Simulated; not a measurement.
## Two runs on GeH₃BrO

System: GeH₃BrO, SMILES [OH][GeH2][Br].
Method of run 1: RKS PBE0-D4/def2-TZVPP.

The geometry comes from this level: PBE0-D4/def2-TZVP. Text and figures count atoms from 1; the logs count them from 0 in places.

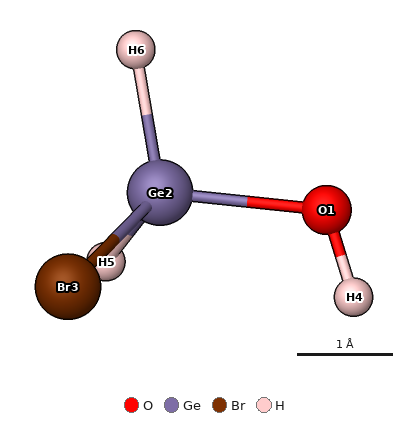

**Figure 1.** The structure (ball-and-stick view, seen at an oblique angle; atoms are numbered from 1 in the order of the input). Sticks mark near contacts.

The input, run 1:
```yaml
crystal:
  periodic: [false, false, false]
  atoms:
    - {symbol: O, position_ang: [-0.529645, -1.324065, 0.112665]}
    - {symbol: Ge, position_ang: [0.367977, 0.196573, 0.141648]}
    - {symbol: Br, position_ang: [-1.112881, 1.955779, -0.082970]}
    - {symbol: H, position_ang: [-1.031331, -1.450786, -0.696477]}
    - {symbol: H, position_ang: [1.335884, 0.296042, -1.045173]}
    - {symbol: H, position_ang: [1.012097, 0.262456, 1.524007]}
basis:
  gaussian: {orbitals: def2-TZVPP}
hamiltonian: {xc: pbe0, dispersion: d4}
output: {orbitals: {seedname: orbitals}}
```

Launched with:
```bash
dft run in.yaml --threads 2 --pin off --events-out ev --progress --plain --max-ram 4352MiB
```

Hardware: 2 threads of AMD EPYC, 23 GiB of memory available, shared host.

Output (run 1):
```
Functional definition: PBE0
  parameter a = 0.25
  parameter kappa = 0.804
  parameter beta = 0.06672455060314922
  exchange = (1 - a)*pbe_x(kappa = kappa, mu = beta*pi^2/3) + a*exact_x
  correlation = pbe_c(beta = beta)
1142 factors; their error is unknown
mean field evaluation 1: about -128640.4794 eV, gradient 5.5e1 eV
mean field evaluation 2: about -128625.5735 eV, gradient 1.0e2 eV
mean field evaluation 4: about -128645.0440 eV, gradient 4.6e0 eV
mean field evaluation 8: about -128645.0734 eV, gradient 5.0e-2 eV
mean field evaluation 16: about -128645.7826 eV, gradient 3.8e-5 eV
mean field -128645.78264792 eV, -4727.6453130677 hartree, gradient 3.8e-5 eV, S^2 0.000000; 0 other end points of the search recorded, 0 dependent functions left out
reference -128645.78267449 eV, -4727.6453140440 hartree; 39, 39 occupied and 130, 130 virtual orbitals, 1142 factors
Total energy: -128645.87916437 eV, -4727.6488599818 hartree
```

For run 2 the input was changed thus:
```diff
-  gaussian: {orbitals: def2-TZVPP}
+  gaussian: {orbitals: "def2-QZVPP.json"}
```

What does this change do to the results?

The total energy of run 2 is 64.3 kcal/mol lower, which measures the change of settings and not a stability. The LUMO goes from −0.38 to −0.50 eV. The basis functions go from 169 to 325.

Output (run 2):
```
Functional definition: PBE0
  parameter a = 0.25
  parameter kappa = 0.804
  parameter beta = 0.06672455060314922
  exchange = (1 - a)*pbe_x(kappa = kappa, mu = beta*pi^2/3) + a*exact_x
  correlation = pbe_c(beta = beta)
1475 factors; their error is unknown
mean field evaluation 1: about -128643.4352 eV, gradient 5.7e1 eV
mean field evaluation 2: about -128626.9682 eV, gradient 1.1e2 eV
mean field evaluation 4: about -128648.2283 eV, gradient 4.7e0 eV
mean field evaluation 8: about -128648.5708 eV, gradient 4.9e-1 eV
mean field evaluation 16: about -128648.5708 eV, gradient 4.4e-5 eV
mean field -128648.57079736 eV, -4727.7477756698 hartree, gradient 4.4e-5 eV, S^2 0.000000; 0 other end points of the search recorded, 0 dependent functions left out
reference -128648.57082678 eV, -4727.7477767510 hartree; 39, 39 occupied and 286, 286 virtual orbitals, 1475 factors
Total energy: -128648.66731667 eV, -4727.7513226888 hartree
```

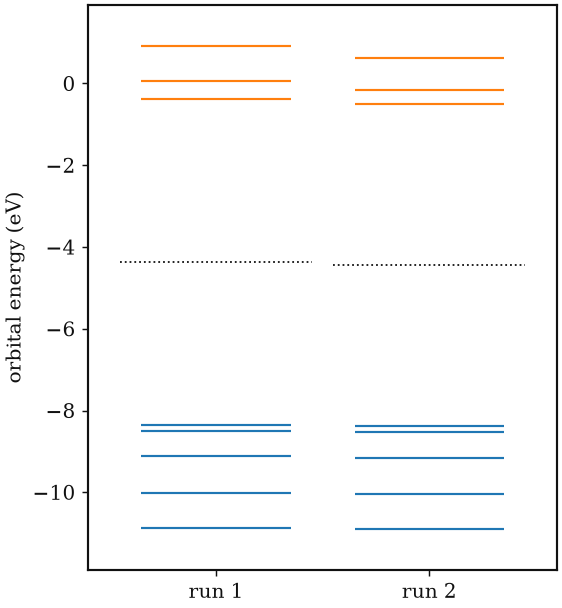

**Figure 2.** The five highest filled and three lowest empty orbital energies of the two runs; the dotted lines part filled from empty levels. The HOMO–LUMO gap is 7.98 eV in run 1 and 7.88 eV in run 2.

The two runs side by side:

| quantity | run 1 | run 2 |
| --- | --- | --- |
| outcome | converged | converged |
| total energy (hartree) | −4727.648860 | −4727.751323 |
| HOMO (eV) | −8.36 | −8.38 |
| LUMO (eV) | −0.38 | −0.50 |
| basis functions | 169 | 325 |
| wall time (shared host) | 1.1 s | 6 s |
